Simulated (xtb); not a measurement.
# C2H5NOSi (SMILES O=C/C=N/[SiH3]): GFN2-xTB

Aim: a geometry optimisation of C2H5NOSi. 

The results are computed with xtb 6.7.1 later snapshot.

4 further runs of the same task are left out: 4 set aside as unsound or not needed.

## 1. The structure to begin with

C2H5NOSi has 10 atoms, charge 0, and is taken as a singlet. As SMILES, `O=C/C=N/[SiH3]`. The coordinates come from a GFN2-xTB relaxation. This is one conformer, not always the lowest. The run starts from this shape.

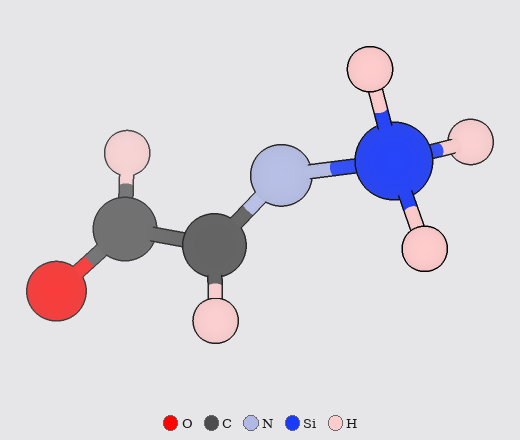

The structure, seen from a chosen angle (oxygen red, carbon dark grey, nitrogen light blue, silicon blue, hydrogen pink).

## 2. A structure relaxation at GFN2-xTB

File start.xyz:

```xyz
10

O     -2.80196000     1.04601000     1.17219000
C     -1.60728000     1.02027000     1.05330000
C     -0.87900000     0.10084000     0.14207000
N      0.37224000     0.12936000     0.10250000
Si     1.58905000    -0.72309000    -0.77071000
H     -0.93821000     1.69063000     1.62238000
H     -1.51316000    -0.56552000    -0.45465000
H      1.13295000    -1.73612000    -1.72703000
H      2.36197000    -1.32904000     0.30887000
H      2.28341000     0.36665000    -1.44892000
```

The run is started by

```console
xtb --chrg 0 -o vtight -P 1 -- start.xyz > start.out 2> xtb.err
```

Standard output:

```text
* xtb version 6.7.1
[...]
          :  # basis functions                  31          :
[...]
          :  # electrons                        28          :
[...]
          :  Hamiltonian                  GFN2-xTB          :
[...]
          :  net charge                          0          :
          :  unpaired electrons                  0          :
[...]
   *** convergence criteria satisfied after 13 iterations ***
[...]
   *** GEOMETRY OPTIMIZATION CONVERGED AFTER 8 ITERATIONS ***
[...]
   *** convergence criteria satisfied after 3 iterations ***
[...]
         ::                     SUMMARY                     ::
         :::::::::::::::::::::::::::::::::::::::::::::::::::::
         :: total energy             -15.508118010571 Eh    ::
         :: gradient norm              0.000064741245 Eh/a0 ::
         :: HOMO-LUMO gap              1.501496095224 eV    ::
         ::.................................................::
         :: SCC energy               -15.688089781877 Eh    ::
         :: -> isotropic ES            0.036254137508 Eh    ::
         :: -> anisotropic ES          0.004087555201 Eh    ::
         :: -> anisotropic XC          0.011142796649 Eh    ::
         :: -> dispersion             -0.005572020092 Eh    ::
         :: repulsion energy           0.179971771306 Eh    ::
         :: add. restraining           0.000000000000 Eh    ::
         :: total charge               0.000000000000 e     ::
         :::::::::::::::::::::::::::::::::::::::::::::::::::::
[...]
        14        2.0000           -0.3869711             -10.5300 (HOMO)
        15                         -0.3317921              -9.0285 (LUMO)
[...]
     #   Z          covCN         q      C6AA      α(0)
     1   8          0.856    -0.294    19.666     5.946
     2   6          2.765     0.207    23.613     7.958
     3   6          2.858     0.071    26.404     8.422
     4   7          1.740    -0.276    27.955     7.824
     5  14          3.622     0.463    98.728    19.067
     6   1          0.922     0.047     2.361     2.403
     7   1          0.924     0.038     2.479     2.462
     8   1          0.918    -0.093     5.317     3.607
     9   1          0.919    -0.081     4.950     3.480
    10   1          0.919    -0.081     4.950     3.480
[...]
     #   Z sym  total        # sym  WBO       # sym  WBO       # sym  WBO
 ---------------------------------------------------------------------------
     1   8      2.099 --     2      1.918
     2   6      3.913 --     1      1.918     3      1.008     6      0.930
     3   6      3.961 --     4      1.919     2      1.008     7      0.942
     4   7      3.210 --     3      1.919     5      1.069
     5  14      3.782 --     4      1.069     8      0.893    10      0.884
                             9      0.884
     6   1      0.998 --     2      0.930
     7   1      0.999 --     3      0.942
     8   1      0.991 --     5      0.893
     9   1      0.990 --     5      0.884
    10   1      0.990 --     5      0.884
 ---------------------------------------------------------------------------
[...]
molecular dipole:
                 x           y           z       tot (Debye)
 q only:        0.901      -0.315      -0.348
   full:        0.808      -0.424      -0.448       2.583
molecular quadrupole (traceless):
[...]
          | TOTAL ENERGY              -15.508118010571 Eh   |
          | GRADIENT NORM               0.000064741245 Eh/α |
          | HOMO-LUMO GAP               1.501496095224 eV   |
           -------------------------------------------------
[...]
```

Standard error:

```text
normal termination of xtb
```

It also wrote xtbopt.xyz:

```text
10
 energy: -15.508118010571 gnorm: 0.000064741245 xtb: 6.7.1
O           -2.80421326851863        1.05601821303384        1.15463623408427
C           -1.60788807578430        1.01888380601385        1.05423766170370
C           -0.87612764034785        0.10232806966657        0.14302697419406
N            0.37520732444049        0.13227240463859        0.10536721404292
Si           1.58846590516925       -0.72242288199094       -0.77112700207327
H           -0.94077805370390        1.67479866263453        1.64168856280659
H           -1.50856680479963       -0.56304154315066       -0.45660092370946
H            1.12612360660763       -1.74130032518913       -1.71820155898365
H            2.36901646972850       -1.32077338058317        0.30716583952283
H            2.27877053720841        0.36322697492652       -1.46019300158799
```

Wall time 0.046 s (1 thread of Arm Neoverse V2, shared host).

Step by step:

```tsv
step	energy from the first frame kept (eV)
0	0.0000
1	0.0000
2	-0.0001
3	-0.0001
4	-0.0001
5	-0.0001
6	-0.0001
7	-0.0001
```

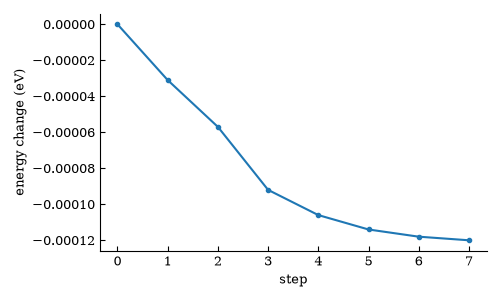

Energy along the run.

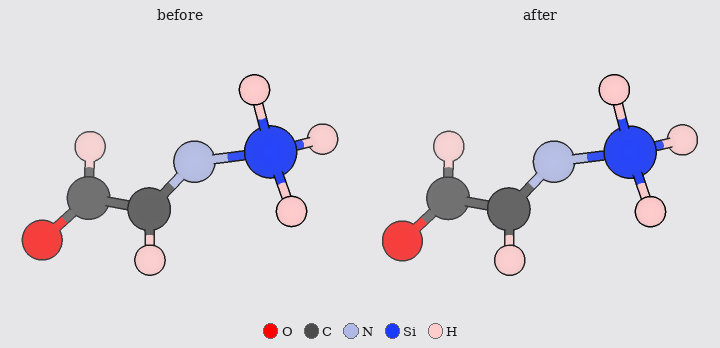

Before and after, at one scale.

After the run. Bond lengths: O1–C2 1.201 Å, C2–C3 1.485 Å, C3–N4 1.252 Å, N4–Si5 1.724 Å, C2–H6 1.105 Å, C3–H7 1.096 Å, Si5–H8 1.466 Å, Si5–H9 1.459 Å, Si5–H10 1.459 Å. Some angles: O1–C2–C3 124.1°, C2–C3–N4 119.7°, C3–N4–Si5 135.0°, O1–C2–H6 122.6°, C3–C2–H6 113.3°, C2–C3–H7 115.2°, N4–C3–H7 125.1°, N4–Si5–H8 116.8°, N4–Si5–H9 101.8°, N4–Si5–H10 101.8°.

## 3. What came out

Level: GFN2-xTB.

```
                      quantity          value
       total energy at the end   -15.50812 Eh
                 dipole moment         2.58 D
                   HOMO energy      -10.53 eV
                   LUMO energy       -9.03 eV
                 HOMO–LUMO gap        1.50 eV
             dispersion energy  -14.63 kJ/mol
mean polarisability (D4 model)     64.6 bohr³
```

At the final geometry: Bond lengths: O1–C2 1.201 Å, C2–C3 1.485 Å, C3–N4 1.252 Å, N4–Si5 1.724 Å, C2–H6 1.105 Å, C3–H7 1.096 Å, Si5–H8 1.466 Å, Si5–H9 1.459 Å, Si5–H10 1.459 Å. Some angles: O1–C2–C3 124.1°, C2–C3–N4 119.7°, C3–N4–Si5 135.0°, O1–C2–H6 122.6°, C3–C2–H6 113.3°, C2–C3–H7 115.2°, N4–C3–H7 125.1°, N4–Si5–H8 116.8°, N4–Si5–H9 101.8°, N4–Si5–H10 101.8°. The optimisation took 8 steps and changed the energy by -0.000 eV. Mulliken charges run from -0.29 on O1 to +0.46 on Si5.
